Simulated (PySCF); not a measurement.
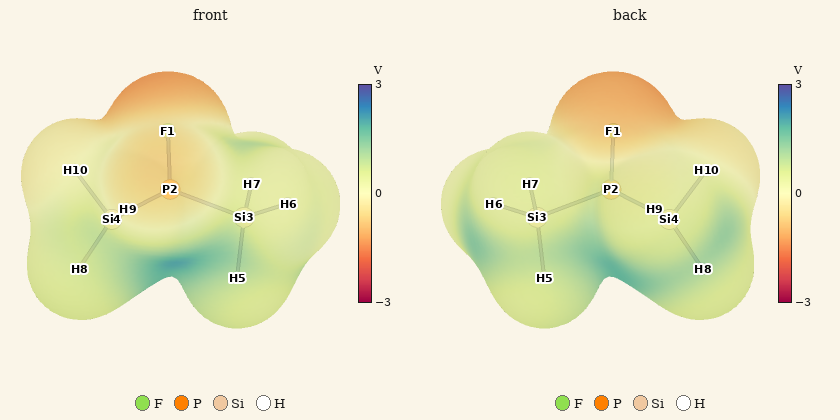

*FH6PSi2 (SMILES FP([SiH3])[SiH3]). The electrostatic potential painted on the density surface at 0.002 e/bohr³, seen from the front and from behind; red is negative and blue positive.*

Geometry: GFN2-xTB, normal-mode sample at 600 K.

All numbers below come from PBE0/pcSseg-1, SCF density, gas phase, non-relativistic (PySCF 2.14.0).

```yaml
atoms:
  - { symbol: F, position_ang: [0.3035, -2.0570, 0.3143] }
  - { symbol: P, position_ang: [-0.0652, -0.5767, 1.1436] }
  - { symbol: Si, position_ang: [-1.7563, 0.0272, -0.1621] }
  - { symbol: Si, position_ang: [1.6430, 0.3323, 0.2110] }
  - { symbol: H, position_ang: [-1.6562, 1.5913, -0.2713] }
  - { symbol: H, position_ang: [-3.1122, -0.4395, 0.7783] }
  - { symbol: H, position_ang: [-1.5443, -0.8157, -1.5911] }
  - { symbol: H, position_ang: [2.2630, 1.6470, 0.8664] }
  - { symbol: H, position_ang: [1.5994, 0.0680, -1.2529] }
  - { symbol: H, position_ang: [2.5358, -0.8761, 0.9464] }
```

Question: Where is the surface potential most negative and most positive?

Answer: The most negative region (about −1.3 V) lies over F1, the most positive (about +1.9 V) over P2, Si3 and Si4.

Question: How polar is the molecule by this calculation?

Answer: Its dipole moment is 2.87 D.

The PBE0/pcSseg-1 NMR shielding run behind this (10 atoms in its input) took 21 s (wall time) on one thread of Arm Neoverse N1, with a peak memory of 0.56 GiB. The host was shared with other jobs, which can slow a run.
